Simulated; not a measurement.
# Geometry relaxation, with input and output: CsH (part 1 of 2)

- system: CsH (F-43m, 2 atoms in the cell)
- method: DFT, RPBE, plane waves, PAW, no spin polarisation

The structure was built on a prototype by a generator; it need not be a known phase. Figures and captions count atoms from 1; the log counts them from 0 in places.

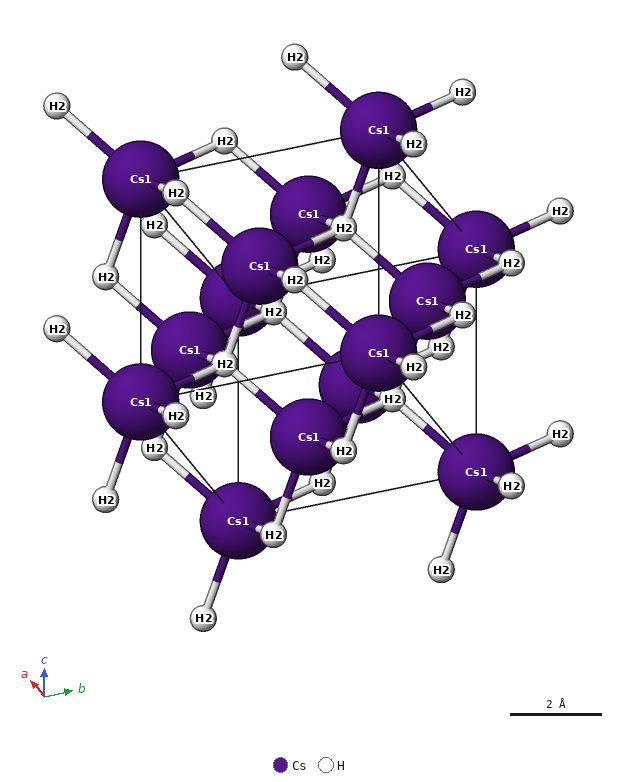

The input geometry (ball-and-stick view of the cell 4 times as large as that of the calculation, set on its symmetry axes, seen at an oblique angle; neighbours outside the cell are drawn fainter; atoms are numbered from 1 in the order of the input). An atom can appear more than once, as a periodic image.

## The input
```yaml
crystal:
  lattice:
    - [0.0, 2.8389336554, 2.8389336554]
    - [2.8389336554, 0.0, 2.8389336554]
    - [2.8389336554, 2.8389336554, 0.0]
  atoms:
    - { symbol: Cs, position: [0.0, 0.0, 0.0] }
    - { symbol: H, position: [0.25, 0.25, 0.25] }
kpoints:
  mp_grid: { grid: [13, 13, 13] }
scf:
  occupations: { method: fermi_dirac, width: 0.1 }
  lower_state_search: "off"
hamiltonian:
  xc: rpbe
  pseudopotentials: { kind: paw }
output:
  forces: true
  stress: true
relax:
  f_tol: 0.005
  max_steps: 40
  cell: {}
```

Hardware: 1 thread of Arm Neoverse V2, 112 GiB of memory available, shared host.

Command:
```bash
dft run input.yaml --threads 1 --pin off --max-ram 2048MiB --backend cpu --events-out ev --progress --plain --runs-dir out
```

## Output
```
Engine: dft, aarch64-unknown-linux-gnu
Pseudopotentials: kind: paw
Pseudopotential: Cs, paw, valence charge 9, recommended cutoff 420 eV (normal), Cs.paw
Pseudopotential: H, paw, valence charge 1, recommended cutoff 420 eV (normal), H.paw
Functional definition: RPBE
  parameter kappa = 0.804
  parameter beta = 0.06672455060314922
  exchange = rpbe_x(kappa = kappa, mu = beta*pi^2/3)
  correlation = pbe_c(beta = beta)
Crystal: 2 atoms, lattice volume = 45.761 Å³
Basis set: ecut = 420 eV, 893 PW (Γ), exchange–correlation on 54×54×54 points (8 copies of the dense FFT grid, shifted against one another)
Bands: 9, of which v1, the nominal top of the filled ones, is band 5 counted from 1 (4 counted from 0)
Symmetry: 24 space group operations
Space group: F-43m (ITA 216), of the structure as read, at distance tolerance 3.6e-5 Å
k-points: 84 of 2197 (time reversal used)
Non-local potential: Cs, projectors of the file, l = 0: 3, l = 1: 2, l = 2: 2, l = 3: 2
Non-local potential: H, projectors of the file, l = 0: 2, l = 1: 1
PAW form: soft (Blöchl's): semilocal exchange-correlation on the pseudo side does not see the compensation charge
PAW frozen core: Cs, regenerated for the run's functional, and the local potential with it (the file was generated under x = pbe(κ = 0.804, μ = 0.2195149727645171), c = pbe(β = 0.06672455060314922))
PAW one-centre angular grid: Cs, 194 points (default); XC on 64 Gauss nodes
PAW one-centre angular grid: H, 110 points (default); XC on 64 Gauss nodes
Initial density: superposition of atomic densities (neutral atoms: chi_scale 0, normalization atom), corrected by the library's trained network
Initial wavefunctions: pseudopotential atomic-orbital guess
Functional: x = rpbe, c = pbe(β = 0.06672455060314922)
SCF iter   1: F=—  HF=-5695.464582 eV  |F-HF|=—  |Δ(HF+E_count)|=         —  Δρ=2.96e-3  dr2=3.98e-3  ethr=1.77e-3  ⟨swp⟩=5.9  Hψ=6033  notcnv=0
preconditioner: auto → none  [insulator: Δε(μ)=2.015 eV  Ē_g=11.977 eV  σ=0.100 eV  W_gap=1.00  n_scr=8 (ndim 8)  ℏωp=15.5 eV  f_vac=0.024  D(μ)=0.00/eV (n_scr^D=0)  ε∞_Penn≈2.7]
SCF iter   2: F=—  HF=-5695.466636 eV  |F-HF|=—  |Δ(HF+E_count)|=   2.05e-3  Δρ=1.62e-3  dr2=1.25e-3  ethr=3.98e-5  ⟨swp⟩=2.0  Hψ=1749  notcnv=0
SCF iter   3: F=—  HF=-5695.467659 eV  |F-HF|=—  |Δ(HF+E_count)|=   1.02e-3  Δρ=4.53e-4  dr2=1.48e-4  ethr=1.25e-5  ⟨swp⟩=2.0  Hψ=1138  notcnv=0
SCF iter   4: F=—  HF=-5695.467647 eV  |F-HF|=—  |Δ(HF+E_count)|=   1.16e-5  Δρ=1.88e-4  dr2=2.02e-5  ethr=1.48e-6  ⟨swp⟩=2.5  Hψ=1176  notcnv=0
SCF iter   5: F=—  HF=-5695.467642 eV  |F-HF|=—  |Δ(HF+E_count)|=   5.53e-6  Δρ=4.44e-5  dr2=1.13e-6  ethr=2.02e-7  ⟨swp⟩=2.0  Hψ=1176  notcnv=0
SCF iter   6: F=-5695.467641 eV  HF=-5695.467641 eV  |F-HF|=2.47e-8  |Δ(HF+E_count)|=   6.55e-8  Δρ=8.64e-6  dr2=4.28e-8  ethr=1.00e-9  ⟨swp⟩=3.0  Hψ=3108  notcnv=0
SCF 1 converged in 6 iterations: F = -5695.467641 eV  dr2 = 4.28e-8
  greatest PAW one-centre occupation: 0.928 electrons in one spin orbital (limit 2), on the Cs atom at site 0 (counted from 0), in its partial waves of l = 0
relax step   1: F+E_penalty+E_count = -5695.46764146 eV  Δ(F+E_penalty+E_count) = +0.000e0 eV  max|allowed force component| = 9.975e-17 eV/Å  Δτ_max = 0.0000 Å  P = +13.110 GPa  Ω = 45.761 Å³  (6 SCF iters, dr2 threshold 1.00e-7 eV, accepted)
Crystal: 2 atoms, lattice volume = 52.785 Å³
Basis set: ecut = 420 eV, 1037 PW (Γ), exchange–correlation on 54×54×54 points (8 copies of the dense FFT grid, shifted against one another)
Initial density: handed on by an earlier stage of this run
Initial wavefunctions: those handed on with the density
iter 1 solved again at ethr=6.94e-4 eV; its pass at ethr=3.10e-3 eV (dr2=6.94e-2 eV) is discarded
SCF iter   1: F=—  HF=-5695.959353 eV  |F-HF|=—  |Δ(HF+E_count)|=         —  Δρ=1.01e-2  dr2=7.02e-2  ethr=6.94e-4  ⟨swp⟩=1.0  Hψ=7315  notcnv=0
preconditioner: auto → none  [insulator: Δε(μ)=2.114 eV  Ē_g=11.726 eV  σ=0.100 eV  W_gap=1.00  n_scr=8 (ndim 8)  ℏωp=14.5 eV  f_vac=0.077  D(μ)=0.00/eV (n_scr^D=0)  ε∞_Penn≈2.5]
SCF iter   2: F=—  HF=-5695.928354 eV  |F-HF|=—  |Δ(HF+E_count)|=   3.10e-2  Δρ=1.71e-3  dr2=1.81e-3  ethr=6.94e-4  ⟨swp⟩=2.0  Hψ=1176  notcnv=0
SCF iter   3: F=—  HF=-5695.927368 eV  |F-HF|=—  |Δ(HF+E_count)|=   9.86e-4  Δρ=6.66e-4  dr2=2.05e-4  ethr=1.81e-5  ⟨swp⟩=2.4  Hψ=1901  notcnv=0
SCF iter   4: F=—  HF=-5695.927513 eV  |F-HF|=—  |Δ(HF+E_count)|=   1.45e-4  Δρ=7.27e-5  dr2=3.92e-6  ethr=2.05e-6  ⟨swp⟩=2.1  Hψ=1121  notcnv=0
SCF iter   5: F=—  HF=-5695.927512 eV  |F-HF|=—  |Δ(HF+E_count)|=   1.00e-6  Δρ=2.36e-5  dr2=3.28e-7  ethr=2.00e-9  ⟨swp⟩=5.0  Hψ=2768  notcnv=0
SCF iter   6: F=-5695.927513 eV  HF=-5695.927513 eV  |F-HF|=3.02e-9  |Δ(HF+E_count)|=   6.96e-7  Δρ=2.45e-6  dr2=2.73e-9  ethr=2.00e-9  ⟨swp⟩=5.0  Hψ=2636  notcnv=0
SCF 2 converged in 6 iterations: F = -5695.927513 eV  dr2 = 2.73e-9
  greatest PAW one-centre occupation: 0.927 electrons in one spin orbital (limit 2), on the Cs atom at site 0 (counted from 0), in its partial waves of l = 0
relax step   2: F+E_penalty+E_count = -5695.92751255 eV  Δ(F+E_penalty+E_count) = -4.599e-1 eV  max|allowed force component| = 7.965e-17 eV/Å  Δτ_max = 0.0000 Å  P = +8.316 GPa  Ω = 52.785 Å³  energy of the carried Pulay correction = -1.709e-3 eV  (6 SCF iters, dr2 threshold 2.00e-7 eV, accepted)
Crystal: 2 atoms, lattice volume = 60.494 Å³
Basis set: ecut = 420 eV, 1243 PW (Γ), exchange–correlation on 54×54×54 points (8 copies of the dense FFT grid, shifted against one another)
iter 1 solved again at ethr=6.61e-4 eV; its pass at ethr=3.10e-3 eV (dr2=6.61e-2 eV) is discarded
SCF iter   1: F=—  HF=-5696.271067 eV  |F-HF|=—  |Δ(HF+E_count)|=         —  Δρ=8.85e-3  dr2=6.68e-2  ethr=6.61e-4  ⟨swp⟩=1.0  Hψ=7427  notcnv=0
preconditioner: auto → none  [insulator: Δε(μ)=2.358 eV  Ē_g=11.520 eV  σ=0.100 eV  W_gap=1.00  n_scr=14 (ndim 8)  ℏωp=13.5 eV  f_vac=0.136  D(μ)=0.00/eV (n_scr^D=0)  ε∞_Penn≈2.4]
SCF iter   2: F=—  HF=-5696.241005 eV  |F-HF|=—  |Δ(HF+E_count)|=   3.01e-2  Δρ=1.36e-3  dr2=1.27e-3  ethr=6.61e-4  ⟨swp⟩=2.0  Hψ=1176  notcnv=0
SCF iter   3: F=—  HF=-5696.239674 eV  |F-HF|=—  |Δ(HF+E_count)|=   1.33e-3  Δρ=6.26e-4  dr2=1.72e-4  ethr=1.27e-5  ⟨swp⟩=2.2  Hψ=1917  notcnv=0
SCF iter   4: F=—  HF=-5696.239790 eV  |F-HF|=—  |Δ(HF+E_count)|=   1.15e-4  Δρ=5.54e-5  dr2=3.08e-6  ethr=1.72e-6  ⟨swp⟩=2.2  Hψ=1146  notcnv=0
SCF iter   5: F=-5696.239795 eV  HF=-5696.239794 eV  |F-HF|=9.60e-7  |Δ(HF+E_count)|=   4.60e-6  Δρ=1.37e-5  dr2=1.55e-7  ethr=2.00e-9  ⟨swp⟩=5.6  Hψ=2826  notcnv=0
SCF 3 converged in 5 iterations: F = -5696.239795 eV  dr2 = 1.55e-7
relax step   3: F+E_penalty+E_count = -5696.23979528 eV  Δ(F+E_penalty+E_count) = -3.123e-1 eV  max|allowed force component| = 4.080e-17 eV/Å  Δτ_max = 0.0000 Å  P = +4.983 GPa  Ω = 60.494 Å³  energy of the carried Pulay correction = -3.326e-3 eV  (5 SCF iters, dr2 threshold 2.00e-7 eV, accepted)
Crystal: 2 atoms, lattice volume = 68.918 Å³
Basis set: ecut = 420 eV, 1363 PW (Γ), exchange–correlation on 54×54×54 points (8 copies of the dense FFT grid, shifted against one another)
iter 1 solved again at ethr=6.38e-4 eV; its pass at ethr=3.10e-3 eV (dr2=6.38e-2 eV) is discarded
SCF iter   1: F=—  HF=-5696.468927 eV  |F-HF|=—  |Δ(HF+E_count)|=         —  Δρ=7.85e-3  dr2=6.48e-2  ethr=6.38e-4  ⟨swp⟩=1.0  Hψ=7169  notcnv=0
preconditioner: auto → none  [insulator: Δε(μ)=2.510 eV  Ē_g=11.324 eV  σ=0.100 eV  W_gap=1.00  n_scr=14 (ndim 8)  ℏωp=12.7 eV  f_vac=0.176  D(μ)=0.00/eV (n_scr^D=0)  ε∞_Penn≈2.2]
SCF iter   2: F=—  HF=-5696.435770 eV  |F-HF|=—  |Δ(HF+E_count)|=   3.32e-2  Δρ=1.12e-3  dr2=8.17e-4  ethr=6.38e-4  ⟨swp⟩=2.0  Hψ=1179  notcnv=0
SCF iter   3: F=—  HF=-5696.434740 eV  |F-HF|=—  |Δ(HF+E_count)|=   1.03e-3  Δρ=5.94e-4  dr2=1.65e-4  ethr=8.17e-6  ⟨swp⟩=2.4  Hψ=1856  notcnv=0
SCF iter   4: F=—  HF=-5696.434853 eV  |F-HF|=—  |Δ(HF+E_count)|=   1.13e-4  Δρ=5.81e-5  dr2=3.77e-6  ethr=1.65e-6  ⟨swp⟩=2.1  Hψ=1096  notcnv=0
SCF iter   5: F=—  HF=-5696.434859 eV  |F-HF|=—  |Δ(HF+E_count)|=   5.40e-6  Δρ=1.84e-5  dr2=3.75e-7  ethr=2.00e-9  ⟨swp⟩=5.4  Hψ=2807  notcnv=0
SCF iter   6: F=-5696.434860 eV  HF=-5696.434860 eV  |F-HF|=1.07e-7  |Δ(HF+E_count)|=   1.20e-6  Δρ=4.97e-6  dr2=3.14e-8  ethr=2.00e-9  ⟨swp⟩=5.0  Hψ=2453  notcnv=0
SCF 4 converged in 6 iterations: F = -5696.434860 eV  dr2 = 3.14e-8
  greatest PAW one-centre occupation: 0.926 electrons in one spin orbital (limit 2), on the Cs atom at site 0 (counted from 0), in its partial waves of l = 0
relax step   4: F+E_penalty+E_count = -5696.43485993 eV  Δ(F+E_penalty+E_count) = -1.951e-1 eV  max|allowed force component| = 3.979e-17 eV/Å  Δτ_max = 0.0000 Å  P = +2.668 GPa  Ω = 68.918 Å³  energy of the carried Pulay correction = -4.851e-3 eV  (6 SCF iters, dr2 threshold 2.00e-7 eV, accepted)
Crystal: 2 atoms, lattice volume = 77.869 Å³
Basis set: ecut = 420 eV, 1471 PW (Γ), exchange–correlation on 54×54×54 points (8 copies of the dense FFT grid, shifted against one another)
iter 1 solved again at ethr=5.87e-4 eV; its pass at ethr=3.10e-3 eV (dr2=5.87e-2 eV) is discarded
SCF iter   1: F=—  HF=-5696.570326 eV  |F-HF|=—  |Δ(HF+E_count)|=         —  Δρ=6.84e-3  dr2=5.94e-2  ethr=5.87e-4  ⟨swp⟩=1.0  Hψ=7078  notcnv=0
preconditioner: auto → none  [insulator: Δε(μ)=2.605 eV  Ē_g=11.162 eV  σ=0.100 eV  W_gap=1.00  n_scr=14 (ndim 8)  ℏωp=11.9 eV  f_vac=0.204  D(μ)=0.00/eV (n_scr^D=0)  ε∞_Penn≈2.1]
SCF iter   2: F=—  HF=-5696.535955 eV  |F-HF|=—  |Δ(HF+E_count)|=   3.44e-2  Δρ=1.03e-3  dr2=6.09e-4  ethr=5.87e-4  ⟨swp⟩=2.0  Hψ=1180  notcnv=0
SCF iter   3: F=—  HF=-5696.535327 eV  |F-HF|=—  |Δ(HF+E_count)|=   6.28e-4  Δρ=5.42e-4  dr2=1.55e-4  ethr=6.09e-6  ⟨swp⟩=2.0  Hψ=1688  notcnv=0
SCF iter   4: F=—  HF=-5696.535385 eV  |F-HF|=—  |Δ(HF+E_count)|=   5.82e-5  Δρ=3.99e-5  dr2=2.08e-6  ethr=1.55e-6  ⟨swp⟩=3.0  Hψ=1095  notcnv=0
SCF iter   5: F=-5696.535386 eV  HF=-5696.535386 eV  |F-HF|=1.45e-7  |Δ(HF+E_count)|=   1.15e-6  Δρ=6.59e-6  dr2=4.53e-8  ethr=2.00e-9  ⟨swp⟩=5.3  Hψ=2790  notcnv=0
SCF 5 converged in 5 iterations: F = -5696.535386 eV  dr2 = 4.53e-8
relax step   5: F+E_penalty+E_count = -5696.53538644 eV  Δ(F+E_penalty+E_count) = -1.005e-1 eV  max|allowed force component| = 4.454e-17 eV/Å  Δτ_max = 0.0000 Å  P = +1.096 GPa  Ω = 77.869 Å³  energy of the carried Pulay correction = -6.250e-3 eV  (5 SCF iters, dr2 threshold 2.00e-7 eV, accepted)
Crystal: 2 atoms, lattice volume = 86.318 Å³
Basis set: ecut = 420 eV, 1687 PW (Γ), exchange–correlation on 54×54×54 points (8 copies of the dense FFT grid, shifted against one another)
iter 1 solved again at ethr=4.29e-4 eV; its pass at ethr=3.10e-3 eV (dr2=4.29e-2 eV) is discarded
SCF iter   1: F=—  HF=-5696.594241 eV  |F-HF|=—  |Δ(HF+E_count)|=         —  Δρ=5.40e-3  dr2=4.33e-2  ethr=4.29e-4  ⟨swp⟩=1.0  Hψ=6980  notcnv=0
preconditioner: auto → none  [insulator: Δε(μ)=2.680 eV  Ē_g=11.056 eV  σ=0.100 eV  W_gap=1.00  n_scr=14 (ndim 8)  ℏωp=11.3 eV  f_vac=0.228  D(μ)=0.00/eV (n_scr^D=0)  ε∞_Penn≈2.0]
SCF iter   2: F=—  HF=-5696.564851 eV  |F-HF|=—  |Δ(HF+E_count)|=   2.94e-2  Δρ=9.55e-4  dr2=5.55e-4  ethr=4.29e-4  ⟨swp⟩=2.1  Hψ=1186  notcnv=0
SCF iter   3: F=—  HF=-5696.564564 eV  |F-HF|=—  |Δ(HF+E_count)|=   2.87e-4  Δρ=4.44e-4  dr2=1.18e-4  ethr=5.55e-6  ⟨swp⟩=2.0  Hψ=1526  notcnv=0
SCF iter   4: F=—  HF=-5696.564604 eV  |F-HF|=—  |Δ(HF+E_count)|=   4.03e-5  Δρ=3.48e-5  dr2=1.71e-6  ethr=1.18e-6  ⟨swp⟩=2.7  Hψ=1095  notcnv=0
SCF iter   5: F=-5696.564606 eV  HF=-5696.564605 eV  |F-HF|=1.48e-7  |Δ(HF+E_count)|=   8.89e-7  Δρ=6.09e-6  dr2=3.83e-8  ethr=2.00e-9  ⟨swp⟩=5.0  Hψ=2619  notcnv=0
SCF 6 converged in 5 iterations: F = -5696.564606 eV  dr2 = 3.83e-8
relax step   6: F+E_penalty+E_count = -5696.56460551 eV  Δ(F+E_penalty+E_count) = -2.922e-2 eV  max|allowed force component| = 2.969e-17 eV/Å  Δτ_max = 0.0000 Å  P = +0.118 GPa  Ω = 86.318 Å³  energy of the carried Pulay correction = -7.405e-3 eV  (5 SCF iters, dr2 threshold 2.00e-7 eV, accepted)
Crystal: 2 atoms, lattice volume = 87.483 Å³
iter 1 solved again at ethr=5.30e-6 eV; its pass at ethr=3.10e-3 eV (dr2=5.30e-4 eV) is discarded
SCF iter   1: F=—  HF=-5696.565141 eV  |F-HF|=—  |Δ(HF+E_count)|=         —  Δρ=6.02e-4  dr2=5.36e-4  ethr=5.30e-6  ⟨swp⟩=2.4  Hψ=6555  notcnv=0
preconditioner: auto → none  [insulator: Δε(μ)=3.058 eV  Ē_g=11.181 eV  σ=0.100 eV  W_gap=1.00  n_scr=14 (ndim 8)  ℏωp=11.2 eV  f_vac=0.200  D(μ)=0.00/eV (n_scr^D=0)  ε∞_Penn≈2.0]
SCF iter   2: F=—  HF=-5696.564906 eV  |F-HF|=—  |Δ(HF+E_count)|=   2.35e-4  Δρ=9.22e-5  dr2=8.65e-6  ethr=5.30e-6  ⟨swp⟩=2.0  Hψ=840  notcnv=0
SCF iter   3: F=—  HF=-5696.564917 eV  |F-HF|=—  |Δ(HF+E_count)|=   1.15e-5  Δρ=5.12e-5  dr2=1.88e-6  ethr=8.65e-8  ⟨swp⟩=3.0  Hψ=1172  notcnv=0
SCF iter   4: F=—  HF=-5696.564919 eV  |F-HF|=—  |Δ(HF+E_count)|=   1.81e-6  Δρ=7.30e-6  dr2=4.89e-8  ethr=1.88e-8  ⟨swp⟩=2.1  Hψ=1096  notcnv=0
SCF iter   5: F=-5696.564919 eV  HF=-5696.564919 eV  |F-HF|=7.51e-9  |Δ(HF+E_count)|=   6.87e-8  Δρ=1.17e-6  dr2=8.93e-10  ethr=3.47e-10  ⟨swp⟩=4.6  Hψ=2403  notcnv=0
SCF 7 converged in 5 iterations: F = -5696.564919 eV  dr2 = 8.93e-10
relax step   7: F+E_penalty+E_count = -5696.56491895 eV  Δ(F+E_penalty+E_count) = -3.134e-4 eV  max|allowed force component| = 4.237e-17 eV/Å  Δτ_max = 0.0000 Å  P = +0.010 GPa  Ω = 87.483 Å³  energy of the carried Pulay correction = -7.553e-3 eV  (5 SCF iters, dr2 threshold 3.47e-8 eV, accepted)
Basis set: ecut = 420 eV, 1687 PW (Γ), exchange–correlation on 72×72×72 points (8 copies of the dense FFT grid, shifted against one another)
Initial wavefunctions: pseudopotential atomic-orbital guess (no wavefunctions were taken with the density)
iter 1 solved again at ethr=4.69e-6 eV; its pass at ethr=3.10e-3 eV (dr2=4.69e-4 eV) is discarded
SCF iter   1: F=—  HF=-5696.605635 eV  |F-HF|=—  |Δ(HF+E_count)|=         —  Δρ=1.83e-3  dr2=3.91e-4  ethr=4.69e-6  ⟨swp⟩=2.2  Hψ=7931  notcnv=0
preconditioner: auto → none  [insulator: Δε(μ)=3.026 eV  Ē_g=11.149 eV  σ=0.100 eV  W_gap=1.00  n_scr=14 (ndim 8)  ℏωp=11.2 eV  f_vac=0.192  D(μ)=0.00/eV (n_scr^D=0)  ε∞_Penn≈2.0]
SCF iter   2: F=—  HF=-5696.610869 eV  |F-HF|=—  |Δ(HF+E_count)|=   5.23e-3  Δρ=9.69e-4  dr2=1.27e-4  ethr=3.91e-6  ⟨swp⟩=2.0  Hψ=1415  notcnv=0
SCF iter   3: F=—  HF=-5696.613974 eV  |F-HF|=—  |Δ(HF+E_count)|=   3.11e-3  Δρ=2.09e-4  dr2=5.22e-5  ethr=1.27e-6  ⟨swp⟩=2.0  Hψ=1273  notcnv=0
SCF iter   4: F=—  HF=-5696.613953 eV  |F-HF|=—  |Δ(HF+E_count)|=   2.15e-5  Δρ=6.92e-5  dr2=2.88e-6  ethr=5.22e-7  ⟨swp⟩=2.0  Hψ=840  notcnv=0
SCF iter   5: F=—  HF=-5696.613961 eV  |F-HF|=—  |Δ(HF+E_count)|=   7.86e-6  Δρ=6.69e-6  dr2=4.08e-8  ethr=2.88e-8  ⟨swp⟩=2.9  Hψ=1105  notcnv=0
SCF iter   6: F=—  HF=-5696.613961 eV  |F-HF|=—  |Δ(HF+E_count)|=   7.71e-8  Δρ=2.60e-6  dr2=9.92e-9  ethr=4.08e-10  ⟨swp⟩=2.0  Hψ=1118  notcnv=0
SCF iter   7: F=—  HF=-5696.613961 eV  |F-HF|=—  |Δ(HF+E_count)|=   1.60e-8  Δρ=3.32e-7  dr2=2.14e-10  ethr=9.92e-11  ⟨swp⟩=2.1  Hψ=1055  notcnv=0
SCF iter   8: F=—  HF=-5696.613961 eV  |F-HF|=—  |Δ(HF+E_count)|=  5.53e-10  Δρ=1.33e-7  dr2=3.35e-11  ethr=1.00e-12  ⟨swp⟩=6.0  Hψ=2857  notcnv=0
SCF iter   9: F=-5696.613961 eV  HF=-5696.613961 eV  |F-HF|=0.00e0  |Δ(HF+E_count)|=  9.09e-11  Δρ=1.52e-8  dr2=3.77e-13  ethr=1.00e-12  ⟨swp⟩=5.8  Hψ=2801  notcnv=0
SCF 8 converged in 9 iterations: F = -5696.613961 eV  dr2 = 3.77e-13
```

Time and hardware: the run behind this (2 atoms in its input) took 45 s of wall time on one thread of Arm Neoverse V2. The machine was shared, and the program was a development build.
